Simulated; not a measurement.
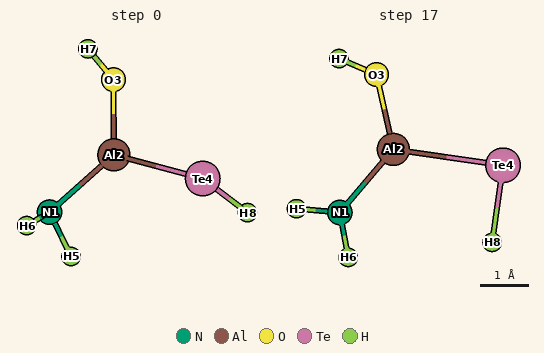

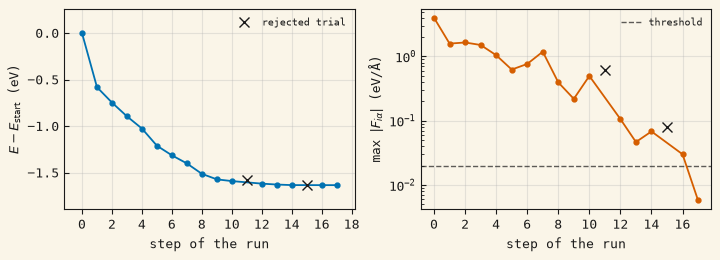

First and last geometry of a relaxation of AlNH4TeO, with the history of the run. Style: ball-and-stick. Shown at a tilt.

The run was meant to prepare an end point of a later path (hydrogen shift) calculation, from a guessed geometry; whether the relaxed structure still is that end point isn't judged here.

Level of theory: RHF/def2-mTZVP. Settings: no spin polarisation; force threshold 0.02 eV/Å; at most 50 steps.

What do the curves and the structures tell?

Answer. It converged. The atom that moves furthest after the best rigid fit is H5 (1.41 Å). By element the largest moves are H 1.41 Å, Te 0.90 Å, O 0.50 Å, N 0.42 Å, Al 0.20 Å. Near-neighbour distances that change, for instance: Al2–O3 1.807 → 1.680 Å, N1–H5 1.096 → 0.998 Å, N1–Al2 1.851 → 1.760 Å, O3–H7 1.031 → 0.941 Å. Bond angles that change, for instance: Al2–O3–H7 106.6° → 128.5°, Al2–N1–H5 108.2° → 125.1°, Al2–N1–H6 110.3° → 125.1°. Among other motions, groups turn about Al2–O3 by about 90°, Al2–Te4 by about 90°. After 15 accepted moves (17 points after the start) the energy has fallen by 1.634 eV. Largest force component: 4 eV/Å at the start, 0.0058 eV/Å at the end. The line search rejected the trial steps at points 11, 15 of the run, counted from 0. Cost: 31 s on 2 threads of Intel(R) Xeon(R) 6975P-C (Granite Rapids) (shared host), peak memory 0.27 GiB.

| step | E − E(0), eV | largest force component, eV/Å | note |
| --- | --- | --- | --- |
| 0 | 0.0000 | 3.9821 |  |
| 1 | -0.5812 | 1.5852 |  |
| 2 | -0.7467 | 1.6500 |  |
| 3 | -0.8944 | 1.5087 |  |
| 4 | -1.0255 | 1.0469 |  |
| 5 | -1.2102 | 0.6259 |  |
| 6 | -1.3133 | 0.7652 |  |
| 7 | -1.4004 | 1.1863 |  |
| 8 | -1.5122 | 0.3955 |  |
| 9 | -1.5715 | 0.2193 |  |
| 10 | -1.5900 | 0.4977 |  |
| 11 | -1.5732 | 0.6127 | rejected |
| 12 | -1.6173 | 0.1064 |  |
| 13 | -1.6272 | 0.0467 |  |
| 14 | -1.6331 | 0.0683 |  |
| 15 | -1.6317 | 0.0794 | rejected |
| 16 | -1.6336 | 0.0302 |  |
| 17 | -1.6336 | 0.0058 |  |

Limits of the set-up: Hartree-Fock leaves out electron correlation.
